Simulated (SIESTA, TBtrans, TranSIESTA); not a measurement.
# Green-function transport: two Nb(110) faces with their outer planes 2.6 Å apart, first of a series, part 3 of 4

Aim: the trend of the conductance over a series that starts from two Nb(110) faces with their outer planes 2.6 Å apart. The current runs along the third cell vector; the first and last atoms are layers of the leads.

SIESTA 5.4.2, TranSIESTA 5.4.2 and TBtrans 5.4.2; PBE, numerical atomic orbitals (DZP), PseudoDojo norm-conserving files converted to PSML; Green functions with half-infinite leads (the session's first sound run).

So far, transmission at the Fermi level: step 4 (transmission at zero bias, case gap 2.6 Å) 1.51. Also open channels of the lead: step 4 1.89.

## 5. Self-consistent junction, 0 V, case gap 3.1 Å

This step: PBE, numerical atomic orbitals (DZP), PseudoDojo norm-conserving files converted to PSML; open system by non-equilibrium Green functions (TranSIESTA 5.4.2).

Changed here: gap 3.1 Å.

Input file DEV.fdf:

```
SystemLabel DEV
NumberOfAtoms 12
NumberOfSpecies 1
%block ChemicalSpeciesLabel
  1 41 Nb
%endblock ChemicalSpeciesLabel
LatticeConstant 1.0 Ang
%block LatticeVectors
  3.320000 0.000000 0.000000
  1.660000 2.347595 0.000000
  0.000000 0.000000 28.923540
%endblock LatticeVectors
AtomicCoordinatesFormat Ang
%block AtomicCoordinatesAndAtomicSpecies
  0.000000 0.000000 1.173797 1
  1.660000 0.000000 3.521392 1
  0.000000 0.000000 5.868986 1
  1.660000 0.000000 8.216581 1
  0.000000 0.000000 10.564175 1
  1.660000 0.000000 12.911770 1
  0.000000 0.000000 16.011770 1
  1.660000 0.000000 18.359364 1
  0.000000 0.000000 20.706959 1
  1.660000 0.000000 23.054553 1
  0.000000 0.000000 25.402148 1
  1.660000 0.000000 27.749742 1
%endblock AtomicCoordinatesAndAtomicSpecies
XC.Functional GGA
XC.Authors PBE
PAO.BasisSize DZP
PAO.EnergyShift 0.01 Ry
PAO.SplitNorm 0.15
Mesh.Cutoff 300 Ry
ElectronicTemperature 300 K
Spin non-polarized
MaxSCFIterations 200
SCF.MustConverge true
SCF.DM.Tolerance 0.002
SCF.H.Tolerance 0.03 eV
TS.SCF.DM.Tolerance 0.0001
TS.SCF.H.Tolerance 2.205e-04 Ry
SCF.Mixer.Method Pulay
SCF.Mixer.Weight 0.05
SCF.Mixer.History 10
WriteMullikenPop 1
%block kgrid.MonkhorstPack
  8 0 0 0.0
  0 10 0 0.0
  0 0 2 0.0
%endblock kgrid.MonkhorstPack
%block TS.Elecs
  Left
  Right
%endblock TS.Elecs
%block TS.Elec.Left
  HS ELEC.TSHS
  DM-init bulk
  chemical-potential Left
  semi-inf-direction -A3
  electrode-position 1
  bulk true
  Eta 0.0001 eV
  Out-of-core true
  tbt.Out-of-core false
%endblock TS.Elec.Left
%block TS.Elec.Right
  HS ELEC.TSHS
  DM-init bulk
  chemical-potential Right
  semi-inf-direction +A3
  electrode-position end -1
  bulk true
  Eta 0.0001 eV
  Out-of-core true
  tbt.Out-of-core false
%endblock TS.Elec.Right
%block TS.ChemPots
  Left
  Right
%endblock TS.ChemPots
%block TS.ChemPot.Left
  mu V/2
  contour.eq
    begin
      C-Left
      T-Left
    end
%endblock TS.ChemPot.Left
%block TS.Contour.C-Left
  part circle
  from -80.0 eV + V/2 to -10 kT + V/2
  points 40
  method g-legendre
%endblock TS.Contour.C-Left
%block TS.Contour.T-Left
  part tail
  from prev to inf
  points 10
  method g-fermi
%endblock TS.Contour.T-Left
%block TS.ChemPot.Right
  mu -V/2
  contour.eq
    begin
      C-Right
      T-Right
    end
%endblock TS.ChemPot.Right
%block TS.Contour.C-Right
  part circle
  from -80.0 eV - V/2 to -10 kT - V/2
  points 40
  method g-legendre
%endblock TS.Contour.C-Right
%block TS.Contour.T-Right
  part tail
  from prev to inf
  points 10
  method g-fermi
%endblock TS.Contour.T-Right
TS.Elecs.Neglect.Principal true
TS.Contours.Eq.Pole 2.5 eV
%block TS.Contours.nEq
  neq
%endblock TS.Contours.nEq
%block TS.Contour.nEq.neq
  part line
  from -|V|/2 - 5 kT to |V|/2 + 5 kT
  delta 0.02 eV
  method mid-rule
%endblock TS.Contour.nEq.neq
Diag.ParallelOverK true
SaveElectrostaticPotential true
DM.UseSaveDM true
SolutionMethod transiesta
TS.Voltage 0 eV
TS.SCF.dQ.Converge false
TS.Contours.nEq.Eta 0.005 eV
```

On the command line:

```
$ OMP_NUM_THREADS=1 mpirun -n 4 siesta DEV.fdf > s1.scf0.out
```

Log:

```text
[...]
initatomlists: Number of atoms, orbitals, and projectors:     12   228   216
siesta: k-grid: Number of k-points = 93
ts: Voltage                                         =    0.0000 Volts
Attempting to read DM, EDM from TSDE file... Failed...
Attempting to read DM from file... Failed...
InitMesh: MESH = 30 x 30 x 320 = 288000
[...]
iscf     Eharris(eV)        E_KS(eV)     FreeEng(eV)     dDmax    Ef(eV) dHmax(eV)
[...]
ts-scf:   45   -25925.310994   -25925.307019   -25925.307019  0.000109 -5.259775  0.002746
[...]
ts-scf:   47   -25925.300826   -25925.306527   -25925.306527  0.000111 -5.259775  0.002172
ts-q:    51.006    51.019     0.988    51.019     0.988  0.172E-03
ts-scf:   48   -25925.314618   -25925.310533   -25925.310533  0.000060 -5.259775  0.000667
[...]
SCF Convergence by DM+H criterion
max |DM_out - DM_in|         :     0.0000604169
max |H_out - H_in|      (eV) :     0.0006670944
     Q(TS) - Q(dev)          :     0.0001719711
SCF cycle converged after 48 iterations
Total charge                  [Q]  :    156.00017
Excess charge                [dQ]  :  1.71971E-04
siesta:         Total =  -20329.196783
siesta:         Fermi =      -5.259775
Job completed
```

Elapsed: 4.4 min, on 4 MPI ranks of Arm Neoverse V1, shared host; peak memory 0.99 GiB.

The potential energy less E_F, planar mean oscillates, so the rows of the table below give means over windows of 2.35 Å about each position, cut where the curve ends. Its maxima inside the range that stand out by 2 % of the span (Å: eV): 2.4: -0.953, 4.7: -0.952, 7.1: -0.951, 9.3: -1.08, 11.8: -0.975, 14.5: 2.53, 17.2: -0.975, 19.5: -0.940, 21.9: -0.950, 24.2: -0.952, 26.6: -0.953. Its minima: 1.2: -35.0, 3.5: -35.0, 5.9: -35.0, 8.2: -35.0, 10.6: -35.0, 12.9: -35.2, 16.0: -35.2, 18.3: -35.0, 20.7: -35.0, 23.0: -35.0, 25.4: -35.0, 27.7: -35.0.

Electrostatic, planar mean. Potential energy less E_F, planar mean against z; means over each step:

```csv
z (Å),"potential energy less E_F, planar mean (eV)"
1.18,-14.2
3.53,-14.1
5.88,-14.2
8.23,-14.2
10.58,-14.2
12.93,-14.2
15.28,-11.7
17.63,-14.3
19.98,-14.2
22.33,-14.2
24.68,-14.2
27.03,-14.2
```

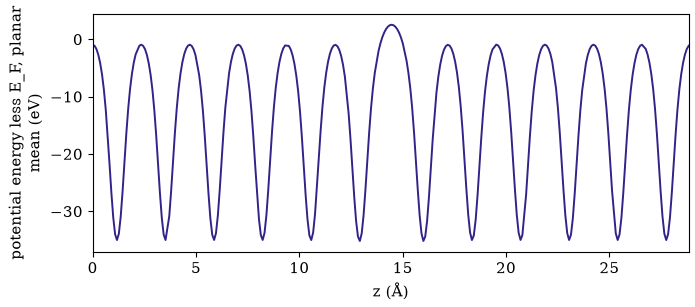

Potential energy less E_F, planar mean against z.

The open region is not held to a fixed charge; it ends 1.7e-4 electron over neutrality, which is small.

## 6. T(E) at 0 V, case gap 3.1 Å

This step: PBE, numerical atomic orbitals (DZP), PseudoDojo norm-conserving files converted to PSML; open system by non-equilibrium Green functions (TBtrans 5.4.2).

Input file TBT.fdf:

```
TS.Voltage 0 eV
%block TBT.k
  16 0 0 0.0
  0 18 0 0.0
  0 0 1 0.0
%endblock TBT.k
%block TBT.Contour.line
  from -1.02 eV to 1.02 eV
  delta 0.04 eV
  method mid-rule
%endblock TBT.Contour.line
TBT.T.Bulk true
TBT.DOS.Gf true
TBT.T.Eig 0
TBT.Elecs.Eta 0.0001 eV
%include DEV.fdf
```

On the command line:

```
$ OMP_NUM_THREADS=1 mpirun -n 4 tbtrans TBT.fdf > s1.tbt0.out
```

Log:

```text
[set-up: chosen lines alone; mixer, timer, moment and ruler lines and repeats of a warning are left out throughout]
                           *  WELCOME TO TBtrans  *
reinit: Reading from file TBT.fdf
reinit: System Label: DEV
tbt: Number of transport k-points = 146
tbt: Electronic temperature (reference)             =  300.0000 K
tbt: No applied bias
tbt:           >> Electrodes <<
tbt: >> Left
tbt:   Chemical shift                               =    0.000000 eV
tbt:   Electronic temperature                       =  300.000000 K
[...]
tbt:   Chemical shift                               =    0.000000 eV
tbt:   Electronic temperature                       =  300.000000 K
tbt:   Electrode self-energy imaginary Eta          =  0.1000E-03 eV
ts:              >> TBtrans contour <<
 Left principal cell is perfect!
 Right principal cell is perfect!
Region (4): [A]-device
  [ 5 -- 8 ]
  [ 1 -- 4 ]
  [ 5 -- 7 ]
  [ 9 -- 12 ]
  [ 6 -- 8 ]
Region (3): [TRI] device region
tbt: [memory] sum of electrode and sparse: 7.680 MB
tbt: Estimated file size of DEV.TBT.nc: 6.571 MB
[...]
Currents (ensure entire Fermi function window):
Left -> Right, V [V] / I [A]:  0.00000     V /  0.00000     A
Left -> Right, V [V] / P [W]:  0.00000     V /  0.00000     W
```

Run time: 89 s. Hardware: 4 MPI ranks; peak memory 0.19 GiB.

One spin. Transmission against energy, zero at the Fermi level:

```csv
energy (eV),transmission
-1.000,0.571
-0.880,0.571
-0.760,0.584
-0.640,0.597
-0.520,0.637
-0.400,0.701
-0.280,0.909
-0.160,1.03
-0.120,1.03
-0.040,0.964
0.000,0.946
0.040,0.934
0.160,0.874
0.280,0.826
0.400,0.745
0.520,0.669
0.640,0.600
0.760,0.547
0.880,0.520
1.000,0.519
```

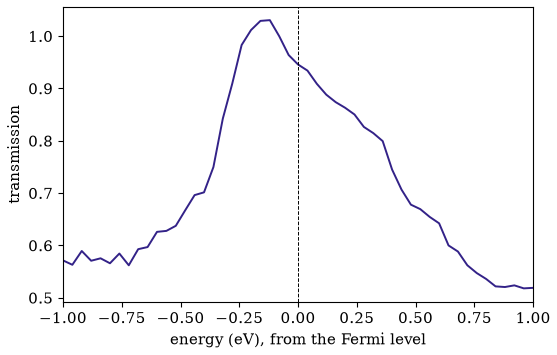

Transmission, plotted against energy.

The conductance is 0.949 G0, 0.63 times that of the case gap 2.6 Å. Per area that is a resistance of 0.00106 Ω µm², or 0.530 fΩ m² once the contact resistance of the lead's 1.896 channels (thermal mean) is taken off.

## 7. The junction at zero bias, case gap 3.6 Å

This step: PBE, numerical atomic orbitals (DZP), PseudoDojo norm-conserving files converted to PSML; open system by non-equilibrium Green functions (TranSIESTA 5.4.2).

Changed here: gap 3.6 Å.

Edit DEV.fdf of step 5 so:

```diff
@@ -10,3 +10,3 @@
   1.660000 2.347595 0.000000
-  0.000000 0.000000 28.923540
+  0.000000 0.000000 29.423540
 %endblock LatticeVectors
@@ -20,8 +20,8 @@
   1.660000 0.000000 12.911770 1
-  0.000000 0.000000 16.011770 1
-  1.660000 0.000000 18.359364 1
-  0.000000 0.000000 20.706959 1
-  1.660000 0.000000 23.054553 1
-  0.000000 0.000000 25.402148 1
-  1.660000 0.000000 27.749742 1
+  0.000000 0.000000 16.511770 1
+  1.660000 0.000000 18.859364 1
+  0.000000 0.000000 21.206959 1
+  1.660000 0.000000 23.554553 1
+  0.000000 0.000000 25.902148 1
+  1.660000 0.000000 28.249742 1
 %endblock AtomicCoordinatesAndAtomicSpecies
```

On the command line:

```
$ OMP_NUM_THREADS=1 mpirun -n 4 siesta DEV.fdf > s2.scf0.out
```

Log:

```text
[...]
initatomlists: Number of atoms, orbitals, and projectors:     12   228   216
siesta: k-grid: Number of k-points = 93
ts: Voltage                                         =    0.0000 Volts
Attempting to read DM, EDM from TSDE file... Failed...
Attempting to read DM from file... Failed...
InitMesh: MESH = 30 x 30 x 320 = 288000
[...]
iscf     Eharris(eV)        E_KS(eV)     FreeEng(eV)     dDmax    Ef(eV) dHmax(eV)
[...]
ts-scf:   30   -25924.683708   -25924.697390   -25924.697390  0.000190 -5.267591  0.007093
[...]
ts-scf:   32   -25924.679900   -25924.691134   -25924.691134  0.000162 -5.267591  0.002878
ts-q:    51.000    51.019     0.991    51.019     0.991 -0.223E-03
ts-scf:   33   -25924.693612   -25924.692360   -25924.692360  0.000023 -5.267591  0.001629
[...]
SCF Convergence by DM+H criterion
max |DM_out - DM_in|         :     0.0000226525
max |H_out - H_in|      (eV) :     0.0016291708
     Q(TS) - Q(dev)          :    -0.0002232451
SCF cycle converged after 33 iterations
Total charge                  [Q]  :    155.99978
Excess charge                [dQ]  : -2.23245E-04
siesta:         Total =  -20328.578609
siesta:         Fermi =      -5.267591
Job completed
```

The job ended after 3.5 min (4 MPI ranks; peak memory 0.98 GiB).

The potential energy less E_F, planar mean oscillates, so the rows of the table below give means over windows of 2.39 Å about each position, cut where the curve ends. Its maxima inside the range that stand out by 2 % of the span (Å: eV): 2.4: -0.988, 4.7: -0.949, 7.1: -0.982, 9.4: -0.939, 11.8: -0.992, 14.7: 3.51, 17.7: -0.990, 20.0: -0.937, 22.3: -0.980, 24.7: -0.947, 27.0: -0.987. Its minima: 1.2: -34.9, 3.5: -34.9, 5.9: -35.0, 8.2: -34.9, 10.6: -35.0, 12.9: -35.1, 16.6: -35.1, 18.8: -35.0, 21.1: -34.6, 23.5: -35.0, 25.9: -34.9, 28.2: -34.9.

Electrostatic, planar mean. Potential energy less E_F, planar mean against z; means over each step:

```csv
z (Å),"potential energy less E_F, planar mean (eV)"
1.20,-14.0
3.58,-13.9
5.97,-14.0
8.36,-13.9
10.75,-14.0
13.14,-13.8
15.53,-8.87
17.92,-14.5
20.31,-14.4
22.70,-14.4
25.09,-14.3
27.48,-14.3
```

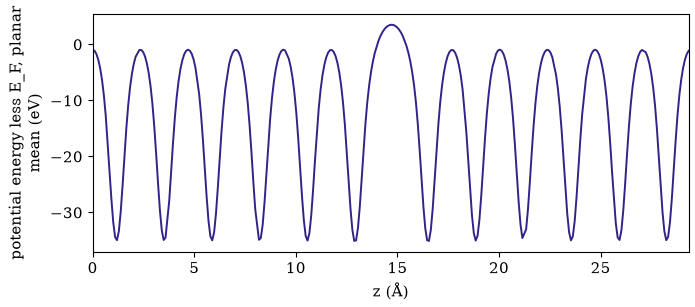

Potential energy less E_F, planar mean against z.

The open region is not held to a fixed charge; it ends 2.2e-4 electron under neutrality, which is small.

## 8. T(E) at 0 V, case gap 3.6 Å

This step: PBE, numerical atomic orbitals (DZP), PseudoDojo norm-conserving files converted to PSML; open system by non-equilibrium Green functions (TBtrans 5.4.2).

TBT.fdf is that of step 6.

On the command line:

```
$ OMP_NUM_THREADS=1 mpirun -n 4 tbtrans TBT.fdf > s2.tbt0.out
```

Log:

```text
[set-up: chosen lines alone; mixer, timer, moment and ruler lines and repeats of a warning are left out throughout]
                           *  WELCOME TO TBtrans  *
reinit: Reading from file TBT.fdf
reinit: System Label: DEV
tbt: Number of transport k-points = 146
tbt: Electronic temperature (reference)             =  300.0000 K
tbt: No applied bias
tbt:           >> Electrodes <<
tbt: >> Left
tbt:   Chemical shift                               =    0.000000 eV
tbt:   Electronic temperature                       =  300.000000 K
[...]
tbt:   Chemical shift                               =    0.000000 eV
tbt:   Electronic temperature                       =  300.000000 K
tbt:   Electrode self-energy imaginary Eta          =  0.1000E-03 eV
ts:              >> TBtrans contour <<
 Left principal cell is perfect!
 Right principal cell is perfect!
Region (4): [A]-device
  [ 5 -- 8 ]
  [ 1 -- 4 ]
  [ 5 -- 7 ]
  [ 9 -- 12 ]
  [ 6 -- 8 ]
Region (3): [TRI] device region
tbt: [memory] sum of electrode and sparse: 7.608 MB
tbt: Estimated file size of DEV.TBT.nc: 6.571 MB
[...]
Currents (ensure entire Fermi function window):
Left -> Right, V [V] / I [A]:  0.00000     V /  0.00000     A
Left -> Right, V [V] / P [W]:  0.00000     V /  0.00000     W
```

Run time: 88 s. Hardware: 4 MPI ranks; peak memory 0.19 GiB.

One spin. The transmission by energy, zero at the Fermi level:

```csv
energy (eV),transmission
-1.000,0.390
-0.880,0.367
-0.760,0.374
-0.640,0.381
-0.520,0.402
-0.400,0.467
-0.280,0.620
-0.160,0.703
-0.120,0.714
-0.040,0.688
0.000,0.678
0.040,0.665
0.160,0.629
0.280,0.599
0.400,0.539
0.520,0.446
0.640,0.381
0.760,0.363
0.880,0.350
1.000,0.325
```

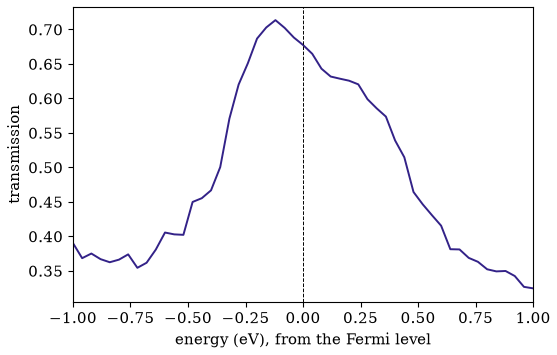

Transmission, plotted against energy.

The conductance is 0.676 G0, 0.45 times that of the case gap 2.6 Å. By hand: Mott's formula S = −(π²k²T/3e) d ln T/dE has the factor 7.33 µV/K × eV at 300 K; T(−0.05 eV) = 0.6918 and T(+0.05 eV) = 0.6593 give a slope of -0.481 per eV and S ≈ 3.53 µV/K, against 3.48 from the full integral. Per area that is a resistance of 0.00149 Ω µm², or 0.958 fΩ m² once the contact resistance of the lead's 1.896 channels (thermal mean) is taken off.

## 9. Self-consistent junction, 0 V, case gap 4.1 Å

This step: PBE, numerical atomic orbitals (DZP), PseudoDojo norm-conserving files converted to PSML; open system by non-equilibrium Green functions (TranSIESTA 5.4.2).

Changed here: gap 4.1 Å.

Edit DEV.fdf of step 7 so:

```diff
@@ -10,3 +10,3 @@
   1.660000 2.347595 0.000000
-  0.000000 0.000000 29.423540
+  0.000000 0.000000 29.923540
 %endblock LatticeVectors
@@ -20,8 +20,8 @@
   1.660000 0.000000 12.911770 1
-  0.000000 0.000000 16.511770 1
-  1.660000 0.000000 18.859364 1
-  0.000000 0.000000 21.206959 1
-  1.660000 0.000000 23.554553 1
-  0.000000 0.000000 25.902148 1
-  1.660000 0.000000 28.249742 1
+  0.000000 0.000000 17.011770 1
+  1.660000 0.000000 19.359364 1
+  0.000000 0.000000 21.706959 1
+  1.660000 0.000000 24.054553 1
+  0.000000 0.000000 26.402148 1
+  1.660000 0.000000 28.749742 1
 %endblock AtomicCoordinatesAndAtomicSpecies
```

On the command line:

```
$ OMP_NUM_THREADS=1 mpirun -n 4 siesta DEV.fdf > s3.scf0.out
```

Log:

```text
[...]
initatomlists: Number of atoms, orbitals, and projectors:     12   228   216
siesta: k-grid: Number of k-points = 93
ts: Voltage                                         =    0.0000 Volts
Attempting to read DM, EDM from TSDE file... Failed...
Attempting to read DM from file... Failed...
InitMesh: MESH = 30 x 30 x 320 = 288000
[...]
iscf     Eharris(eV)        E_KS(eV)     FreeEng(eV)     dDmax    Ef(eV) dHmax(eV)
[...]
ts-scf:   26   -25924.260868   -25924.270146   -25924.270146  0.000225 -5.269657  0.004725
[...]
ts-scf:   28   -25924.264584   -25924.267281   -25924.267281  0.000050 -5.269657  0.003038
ts-q:    51.000    51.019     0.990    51.019     0.990 -0.389E-03
ts-scf:   29   -25924.267352   -25924.267332   -25924.267332  0.000032 -5.269657  0.001365
[...]
SCF Convergence by DM+H criterion
max |DM_out - DM_in|         :     0.0000317935
max |H_out - H_in|      (eV) :     0.0013650340
     Q(TS) - Q(dev)          :    -0.0003887194
SCF cycle converged after 29 iterations
Total charge                  [Q]  :    155.99961
Excess charge                [dQ]  : -3.88719E-04
siesta:         Total =  -20328.153581
siesta:         Fermi =      -5.269657
Job completed
```

The job ended after 3.1 min (4 MPI ranks; peak memory 0.98 GiB).

The potential energy less E_F, planar mean oscillates, so the rows of the table below give means over windows of 2.34 Å about each position, cut where the curve ends. Its maxima inside the range that stand out by 2 % of the span (Å: eV): 2.3: -0.946, 4.7: -0.954, 7.0: -0.969, 9.4: -0.965, 11.7: -0.997, 15.0: 4.05, 18.2: -0.999, 20.6: -0.968, 22.9: -0.971, 25.2: -0.956, 27.5: -1.10. Its minima: 1.2: -34.8, 3.6: -34.9, 5.9: -34.9, 8.1: -34.2, 10.6: -35.0, 12.9: -35.3, 17.0: -35.3, 19.4: -35.0, 21.7: -35.0, 24.0: -34.9, 26.4: -34.9, 28.7: -34.8.

Electrostatic, planar mean. Table of potential energy less E_F, planar mean by z; means over each step:

```csv
z (Å),"potential energy less E_F, planar mean (eV)"
1.17,-14.2
3.51,-14.2
5.85,-14.3
8.19,-14.2
10.53,-14.3
12.87,-14.4
15.21,1.44
17.55,-14.4
19.89,-14.2
22.23,-14.2
24.57,-14.2
26.91,-14.2
29.25,-18.1
```

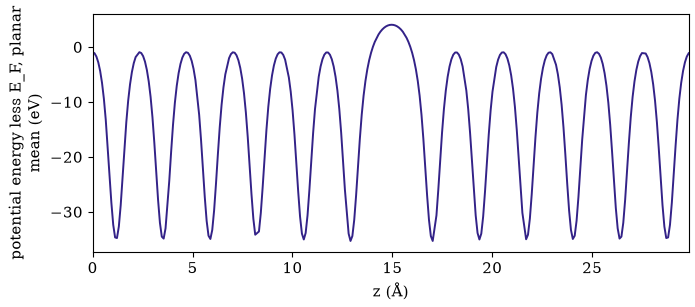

Potential energy less E_F, planar mean against z.

The open region is not held to a fixed charge; it ends 3.9e-4 electron under neutrality, which is small.

## 10. T(E) at 0 V, case gap 4.1 Å

This step: PBE, numerical atomic orbitals (DZP), PseudoDojo norm-conserving files converted to PSML; open system by non-equilibrium Green functions (TBtrans 5.4.2).

TBT.fdf is that of step 8.

On the command line:

```
$ OMP_NUM_THREADS=1 mpirun -n 4 tbtrans TBT.fdf > s3.tbt0.out
```

Log:

```text
[set-up: chosen lines alone; mixer, timer, moment and ruler lines and repeats of a warning are left out throughout]
                           *  WELCOME TO TBtrans  *
reinit: Reading from file TBT.fdf
reinit: System Label: DEV
tbt: Number of transport k-points = 146
tbt: Electronic temperature (reference)             =  300.0000 K
tbt: No applied bias
tbt:           >> Electrodes <<
tbt: >> Left
tbt:   Chemical shift                               =    0.000000 eV
tbt:   Electronic temperature                       =  300.000000 K
[...]
tbt:   Chemical shift                               =    0.000000 eV
tbt:   Electronic temperature                       =  300.000000 K
tbt:   Electrode self-energy imaginary Eta          =  0.1000E-03 eV
ts:              >> TBtrans contour <<
 Left principal cell is perfect!
 Right principal cell is perfect!
Region (4): [A]-device
  [ 5 -- 8 ]
  [ 1 -- 4 ]
  [ 5 -- 7 ]
  [ 9 -- 12 ]
  [ 6 -- 8 ]
Region (3): [TRI] device region
tbt: [memory] sum of electrode and sparse: 7.548 MB
tbt: Estimated file size of DEV.TBT.nc: 6.571 MB
[...]
Currents (ensure entire Fermi function window):
Left -> Right, V [V] / I [A]:  0.00000     V /  0.00000     A
Left -> Right, V [V] / P [W]:  0.00000     V /  0.00000     W
```

Elapsed: 88 s, on 4 MPI ranks; peak memory 0.19 GiB.

One spin. Table of transmission by energy, zero at the Fermi level:

```csv
energy (eV),transmission
-1.000,0.290
-0.920,0.279
-0.800,0.274
-0.720,0.273
-0.600,0.327
-0.520,0.322
-0.400,0.355
-0.320,0.429
-0.200,0.508
-0.160,0.519
-0.120,0.517
0.000,0.500
0.120,0.463
0.200,0.447
0.320,0.417
0.400,0.366
0.480,0.302
0.600,0.260
0.720,0.245
0.800,0.220
0.880,0.211
1.000,0.224
```

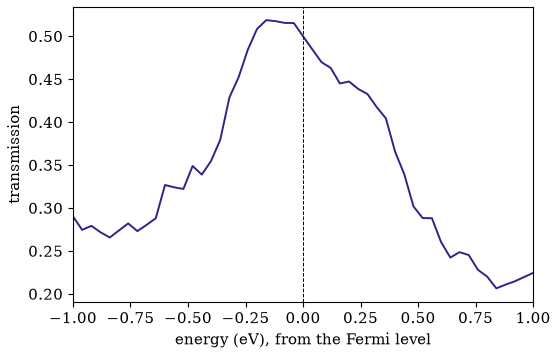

Transmission against energy.

The conductance is 0.498 G0, 0.33 times that of the case gap 2.6 Å. Per area that is a resistance of 0.00202 Ω µm², or 1.49 fΩ m² once the contact resistance of the lead's 1.896 channels (thermal mean) is taken off.

(Continued in part 4 of 4.)

[Logs are printed without paths, hosts, clocks, repeated set-up lines and the standing remarks that a program may print on its own settings, such as how far it seeks lower states.]

[Hosts, paths, dates, database ids (printed as entryN), source tags and the programs' standing remarks are cut or masked in the printed files.]

[The hand estimate by Mott's formula is printed only where it lies within 25 % of the full integral.]
